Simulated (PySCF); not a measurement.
# H2O: NMR shifts at several levels of theory

How much do the NMR shifts of H2O (`O`) depend on the level of theory, and what does each level cost?

Computed with PySCF 2.14.0, with density-fitted response routines of our own, on a single molecule in the gas phase. Atoms count from 0, in the outputs and in this text.

### 1 The molecule as given

3 atoms, charge 0, multiplicity 1; geometry from: GFN2-xTB.

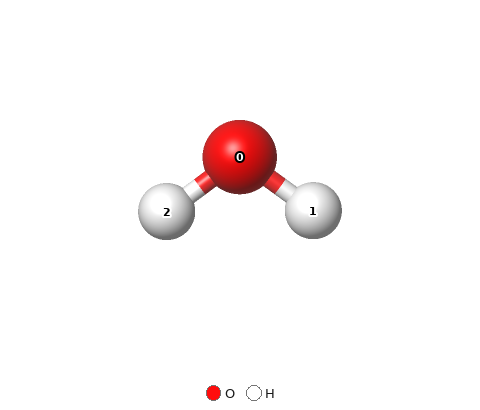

As it starts; oxygen red, hydrogen white, atoms numbered; sticks join atoms by distance.

### 2 Shielding tensors: X3LYP/cc-pVDZ

The job: settings as JSON, then the geometry in Å.

```
{"job": {"kind": "nmr", "xc": "X3LYP", "basis": "cc-pVDZ", "pop": false}, "charge": 0, "multiplicity": 1}
O      0.004291     0.378521    -0.002555
H     -0.768585    -0.189524    -0.011120
H      0.775774    -0.191535     0.001121
```

With the program's defaults for keys left out, this is: GIAO X3LYP/cc-pVDZ NMR shielding, non-relativistic, gas phase.

The run is started by

```sh
> OMP_NUM_THREADS=1 python probes_run.py task.json out
```

The driver reads the jobs from task.json and runs them one after another.

Output:

```text
coarse grid: 2328 points
cycle   1  E = -76.3005046800  dE =  3.012e-02  |g| = 7.074e-01  |ddm| = 2.907e+00
cycle   2  E = -76.2255629688  dE =  7.494e-02  |g| = 9.554e-01  |ddm| = 1.899e+00
cycle   3  E = -76.3914670279  dE = -1.659e-01  |g| = 2.293e-02  |ddm| = 1.094e+00
cycle   4  E = -76.3915614852  dE = -9.446e-05  |g| = 3.512e-03  |ddm| = 2.970e-02
cycle   5  E = -76.3915634920  dE = -2.007e-06  |g| = 4.422e-04  |ddm| = 4.296e-03
final grid: 21952 points
cycle   6  E = -76.3901414149  dE = -8.284e-06  |g| = 2.255e-03  |ddm| = 1.472e-02
cycle   7  E = -76.3901407201  dE =  6.948e-07  |g| = 3.059e-03  |ddm| = 6.125e-03
cycle   8  E = -76.3901423524  dE = -1.632e-06  |g| = 3.608e-05  |ddm| = 3.588e-03
cycle   9  E = -76.3901423528  dE = -3.310e-10  |g| = 9.743e-06  |ddm| = 6.451e-05
converged SCF energy = -76.3901423528

GIAO shielding tensors (ppm)
atom      isotropic    diamagn.    paramagn.     s11        s22        s33       span
  0 O      345.170     379.714     -34.544    324.807    349.901    360.801     35.994
  1 H       31.628      31.639      -0.010     24.774     26.314     43.797     19.023
  2 H       31.627      31.634      -0.006     24.773     26.314     43.795     19.022
```

It took 0.2 s on 1 thread, shared host.

The references, computed at this level on geometries of the same kind, shield at (ppm): ¹H TMS 31.82, ¹⁷O H2O 345.2. Their shielding less the atom's gives the shift. The references are single molecules in the gas phase, so shifts against H2O, NH3, PH3, H3PO4 or CFCl3 are not on the usual liquid scales and can be off by tens of ppm. This molecule is itself the reference for ¹⁷O, where its shift is zero by definition. Atoms listed in one row are averaged.

```csv
atoms,environment,σ (ppm),δ (ppm)
"H1, H2",hydrogen on an oxygen,31.63,0.19
O0,oxygen bonded to 2 H,345.2,0.0
```

### 3 NMR shieldings: PW91/cc-pVDZ

The job: settings as JSON, then the geometry in Å.

```
{"job": {"kind": "nmr", "xc": "PW91", "basis": "cc-pVDZ", "pop": false}, "charge": 0, "multiplicity": 1}
O      0.004291     0.378521    -0.002555
H     -0.768585    -0.189524    -0.011120
H      0.775774    -0.191535     0.001121
```

With the program's defaults for keys left out, this is: GIAO PW91/cc-pVDZ NMR shielding, non-relativistic, gas phase.

Output:

```text
coarse grid: 2328 points
cycle   1  E = -76.2754146878  dE =  8.430e-02  |g| = 7.976e-01  |ddm| = 3.029e+00
cycle   2  E = -76.0482890128  dE =  2.271e-01  |g| = 1.336e+00  |ddm| = 2.425e+00
cycle   3  E = -76.3909814472  dE = -3.427e-01  |g| = 3.622e-02  |ddm| = 1.549e+00
cycle   4  E = -76.3912872418  dE = -3.058e-04  |g| = 6.759e-03  |ddm| = 5.626e-02
cycle   5  E = -76.3912942392  dE = -6.997e-06  |g| = 1.288e-03  |ddm| = 7.223e-03
final grid: 21952 points
cycle   6  E = -76.3899523387  dE = -1.291e-05  |g| = 8.913e-04  |ddm| = 1.951e-02
cycle   7  E = -76.3899524171  dE = -7.847e-08  |g| = 6.512e-04  |ddm| = 2.402e-03
cycle   8  E = -76.3899524659  dE = -4.876e-08  |g| = 3.576e-04  |ddm| = 1.162e-03
cycle   9  E = -76.3899524892  dE = -2.329e-08  |g| = 1.196e-05  |ddm| = 4.134e-04
cycle  10  E = -76.3899524892  dE = -2.768e-11  |g| = 9.532e-07  |ddm| = 2.309e-05
converged SCF energy = -76.3899524892

GIAO shielding tensors (ppm)
atom      isotropic    diamagn.    paramagn.     s11        s22        s33       span
  0 O      343.606     379.424     -35.817    322.577    349.937    358.304     35.726
  1 H       31.842      31.754       0.088     25.064     26.713     43.748     18.684
  2 H       31.841      31.749       0.092     25.064     26.713     43.746     18.683
```

Wall time 0.3 s (1 thread, shared host).

In short: δ O0 0.0, H1 -0.20 ppm (means over like atoms).

### 4 Shielding tensors: HF/cc-pVTZ

The job: settings as JSON, then the geometry in Å.

```
{"job": {"kind": "nmr", "xc": "HF", "basis": "cc-pVTZ", "pop": false}, "charge": 0, "multiplicity": 1}
O      0.004291     0.378521    -0.002555
H     -0.768585    -0.189524    -0.011120
H      0.775774    -0.191535     0.001121
```

With the program's defaults for keys left out, this is: GIAO HF/cc-pVTZ NMR shielding, non-relativistic, gas phase.

Output:

```text
final grid: 21952 points
cycle   1  E = -76.0207199024  dE = -1.470e-01  |g| = 4.420e-01  |ddm| = 2.708e+00
cycle   2  E = -76.0472518200  dE = -2.653e-02  |g| = 2.521e-01  |ddm| = 7.822e-01
cycle   3  E = -76.0567779070  dE = -9.526e-03  |g| = 2.429e-02  |ddm| = 2.731e-01
cycle   4  E = -76.0569247014  dE = -1.468e-04  |g| = 5.892e-03  |ddm| = 3.759e-02
cycle   5  E = -76.0569392672  dE = -1.457e-05  |g| = 1.174e-03  |ddm| = 1.416e-02
cycle   6  E = -76.0569400626  dE = -7.955e-07  |g| = 1.977e-04  |ddm| = 3.072e-03
cycle   7  E = -76.0569400857  dE = -2.312e-08  |g| = 2.733e-05  |ddm| = 6.021e-04
cycle   8  E = -76.0569400861  dE = -3.693e-10  |g| = 2.246e-06  |ddm| = 8.774e-05
converged SCF energy = -76.0569400861

GIAO shielding tensors (ppm)
atom      isotropic    diamagn.    paramagn.     s11        s22        s33       span
  0 O      334.429     382.072     -47.643    311.141    329.027    363.118     51.977
  1 H       30.569      30.143       0.426     23.090     24.312     44.304     21.214
  2 H       30.567      30.140       0.428     23.089     24.311     44.302     21.213
```

It took 0.1 s on 1 thread, shared host.

Key values: δ O0 0.0, H1 1.63 ppm (means over like atoms).

### 5 Shielding tensors: LDA/cc-pVTZ

The job: settings as JSON, then the geometry in Å.

```
{"job": {"kind": "nmr", "xc": "LDA", "basis": "cc-pVTZ", "pop": false}, "charge": 0, "multiplicity": 1}
O      0.004291     0.378521    -0.002555
H     -0.768585    -0.189524    -0.011120
H      0.775774    -0.191535     0.001121
```

Level: GIAO LDA/cc-pVTZ NMR shielding, non-relativistic, gas phase.

Output:

```text
coarse grid: 2328 points
cycle   1  E = -75.7932374766  dE =  6.256e-02  |g| = 8.105e-01  |ddm| = 3.242e+00
cycle   2  E = -75.4771150610  dE =  3.161e-01  |g| = 1.541e+00  |ddm| = 2.336e+00
cycle   3  E = -75.9060838536  dE = -4.290e-01  |g| = 4.001e-02  |ddm| = 1.561e+00
cycle   4  E = -75.9064109997  dE = -3.271e-04  |g| = 9.210e-03  |ddm| = 5.516e-02
cycle   5  E = -75.9064235670  dE = -1.257e-05  |g| = 1.692e-03  |ddm| = 8.670e-03
cycle   6  E = -75.9064241136  dE = -5.467e-07  |g| = 5.610e-05  |ddm| = 1.687e-03
final grid: 21952 points
cycle   7  E = -75.8983194361  dE = -2.515e-05  |g| = 7.187e-03  |ddm| = 3.303e-02
cycle   8  E = -75.8982996353  dE =  1.980e-05  |g| = 1.323e-02  |ddm| = 2.086e-02
cycle   9  E = -75.8983273132  dE = -2.768e-05  |g| = 3.687e-04  |ddm| = 1.384e-02
cycle  10  E = -75.8983273325  dE = -1.930e-08  |g| = 4.381e-05  |ddm| = 3.336e-04
cycle  11  E = -75.8983273328  dE = -3.345e-10  |g| = 5.652e-06  |ddm| = 5.754e-05
converged SCF energy = -75.8983273328

GIAO shielding tensors (ppm)
atom      isotropic    diamagn.    paramagn.     s11        s22        s33       span
  0 O      341.395     381.626     -40.231    316.208    344.877    363.099     46.891
  1 H       30.909      30.675       0.234     23.675     24.938     44.115     20.440
  2 H       30.908      30.670       0.238     23.674     24.937     44.113     20.439
```

Run time: 0.4 s. Hardware: 1 thread, shared host.

In short: δ O0 0.0, H1 0.37 ppm (means over like atoms).

### 6 Nuclear shieldings: PBE/cc-pVTZ

The job: settings as JSON, then the geometry in Å.

```
{"job": {"kind": "nmr", "xc": "PBE", "basis": "cc-pVTZ", "pop": false}, "charge": 0, "multiplicity": 1}
O      0.004291     0.378521    -0.002555
H     -0.768585    -0.189524    -0.011120
H      0.775774    -0.191535     0.001121
```

With the program's defaults for keys left out, this is: GIAO PBE/cc-pVTZ NMR shielding, non-relativistic, gas phase.

Output:

```text
coarse grid: 2328 points
cycle   1  E = -76.2719709888  dE =  6.394e-02  |g| = 7.931e-01  |ddm| = 3.246e+00
cycle   2  E = -75.9818397607  dE =  2.901e-01  |g| = 1.477e+00  |ddm| = 2.310e+00
cycle   3  E = -76.3806366376  dE = -3.988e-01  |g| = 3.884e-02  |ddm| = 1.531e+00
cycle   4  E = -76.3809369285  dE = -3.003e-04  |g| = 8.130e-03  |ddm| = 4.931e-02
cycle   5  E = -76.3809467657  dE = -9.837e-06  |g| = 1.331e-03  |ddm| = 8.187e-03
final grid: 21952 points
cycle   6  E = -76.3726924627  dE = -3.349e-05  |g| = 4.671e-03  |ddm| = 4.004e-02
cycle   7  E = -76.3726862215  dE =  6.241e-06  |g| = 7.661e-03  |ddm| = 1.270e-02
cycle   8  E = -76.3726955196  dE = -9.298e-06  |g| = 6.190e-04  |ddm| = 8.537e-03
cycle   9  E = -76.3726955827  dE = -6.305e-08  |g| = 4.159e-05  |ddm| = 6.213e-04
cycle  10  E = -76.3726955830  dE = -3.488e-10  |g| = 6.383e-06  |ddm| = 6.778e-05
converged SCF energy = -76.3726955830

GIAO shielding tensors (ppm)
atom      isotropic    diamagn.    paramagn.     s11        s22        s33       span
  0 O      336.340     383.730     -47.389    309.912    340.789    358.320     48.408
  1 H       31.393      30.995       0.397     24.299     25.704     44.175     19.877
  2 H       31.391      30.990       0.401     24.298     25.703     44.173     19.875
```

It took 0.5 s on 1 thread, shared host.

This run: δ O0 0.0, H1 0.29 ppm (means over like atoms).

### 7 NMR shieldings: BLYP/cc-pVTZ

The job: settings as JSON, then the geometry in Å.

```
{"job": {"kind": "nmr", "xc": "BLYP", "basis": "cc-pVTZ", "pop": false}, "charge": 0, "multiplicity": 1}
O      0.004291     0.378521    -0.002555
H     -0.768585    -0.189524    -0.011120
H      0.775774    -0.191535     0.001121
```

Method: GIAO BLYP/cc-pVTZ NMR shielding, non-relativistic, gas phase.

Output:

```text
coarse grid: 2328 points
cycle   1  E = -76.3284138005  dE =  7.801e-02  |g| = 8.432e-01  |ddm| = 3.372e+00
cycle   2  E = -75.9712949220  dE =  3.571e-01  |g| = 1.610e+00  |ddm| = 2.494e+00
cycle   3  E = -76.4489537716  dE = -4.777e-01  |g| = 4.835e-02  |ddm| = 1.686e+00
cycle   4  E = -76.4494370040  dE = -4.832e-04  |g| = 9.089e-03  |ddm| = 6.326e-02
cycle   5  E = -76.4494494925  dE = -1.249e-05  |g| = 1.583e-03  |ddm| = 9.522e-03
cycle   6  E = -76.4494499946  dE = -5.021e-07  |g| = 7.396e-05  |ddm| = 1.649e-03
final grid: 21952 points
cycle   7  E = -76.4410286483  dE = -3.077e-05  |g| = 4.219e-03  |ddm| = 3.477e-02
cycle   8  E = -76.4410219093  dE =  6.739e-06  |g| = 7.728e-03  |ddm| = 1.234e-02
cycle   9  E = -76.4410315137  dE = -9.604e-06  |g| = 3.084e-04  |ddm| = 8.288e-03
cycle  10  E = -76.4410315262  dE = -1.252e-08  |g| = 3.312e-05  |ddm| = 2.921e-04
cycle  11  E = -76.4410315264  dE = -2.008e-10  |g| = 6.560e-06  |ddm| = 5.456e-05
converged SCF energy = -76.4410315264

GIAO shielding tensors (ppm)
atom      isotropic    diamagn.    paramagn.     s11        s22        s33       span
  0 O      334.529     383.976     -49.447    307.748    339.996    355.842     48.094
  1 H       31.502      31.032       0.471     24.490     25.936     44.082     19.592
  2 H       31.501      31.026       0.475     24.489     25.936     44.080     19.591
```

It took 0.6 s on 1 thread, shared host.

This run: δ O0 0.0, H1 0.39 ppm (means over like atoms).

(Part 1 of 2 ends here.)
